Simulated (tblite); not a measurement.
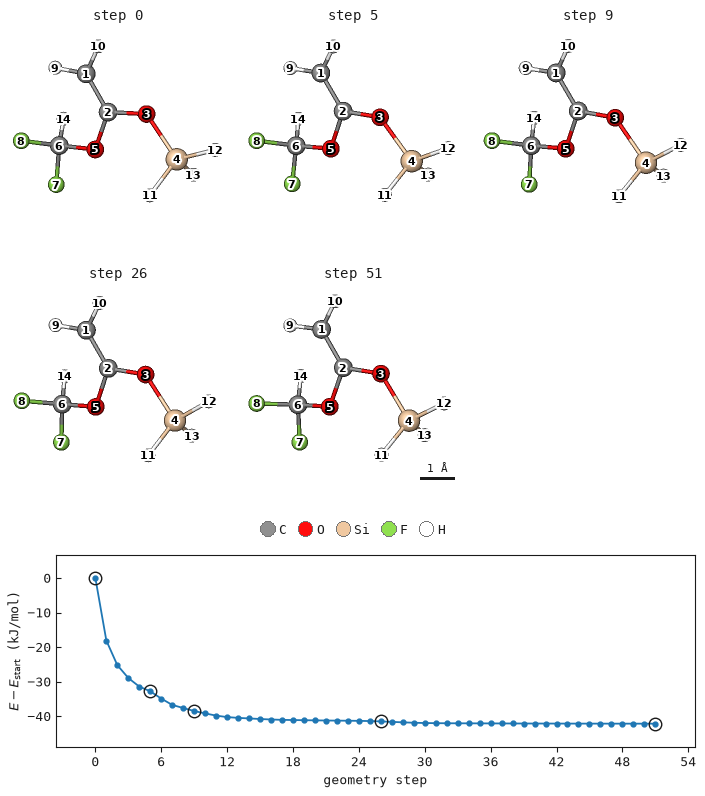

Frames of a relaxation of C3H6F2O2Si, marked on the history of the run. Style: ball-and-stick. Shown at a tilt.

Computed with GFN2-xTB geometry optimisation, gas phase (tblite 0.8.0). 

> What happens along the run?

The atom that moves furthest after the best rigid fit is F7 (0.26 Å). Largest moves by element: F 0.26 Å, H 0.25 Å, C 0.16 Å, Si 0.16 Å, O 0.15 Å. Some distances before and after: C2–O3 1.405 → 1.318 Å, O5–C6 1.422 → 1.348 Å, Si4–H11 1.497 → 1.459 Å, Si4–H12 1.478 → 1.455 Å. Bond angles that change, for instance: O3–Si4–H12 109.5° → 96.8°, C1–C2–O3 115.8° → 124.1°, O3–C2–O5 118.7° → 110.9°. After 51 geometry steps the energy has fallen by 42.1 kJ/mol. From step 0 to 5: O3 moves most (0.13 Å), energy −32.8 kJ/mol. From step 5 to 9: H12 moves most (0.13 Å), energy −5.70 kJ/mol. From step 9 to 26: H11 moves most (0.09 Å), energy −3.01 kJ/mol. From step 26 to 51: F7 moves most (0.10 Å), energy −0.65 kJ/mol.

```
step  E − E(0), kJ/mol
   0              0.00
   1            -18.09
   2            -25.20
   3            -28.92
   4            -31.41
   5            -32.77
   6            -34.88
   7            -36.71
   8            -37.61
   9            -38.47
  10            -39.17
  12            -40.24
  14            -40.63
  16            -40.94
  19            -41.14
  21            -41.22
  23            -41.29
  25            -41.39
  27            -41.62
  29            -41.87
  32            -42.02
  34            -42.05
  36            -42.07
  38            -42.09
  40            -42.10
  42            -42.11
  45            -42.13
  47            -42.13
  49            -42.14
  51            -42.14
```

The GFN2-xTB geometry optimisation behind this (14 atoms in its input) took 0.98 s (wall time) on one thread of Intel Xeon at 2.5 GHz, with a peak memory of 0.18 GiB. The host was shared with other jobs, which can slow a run.
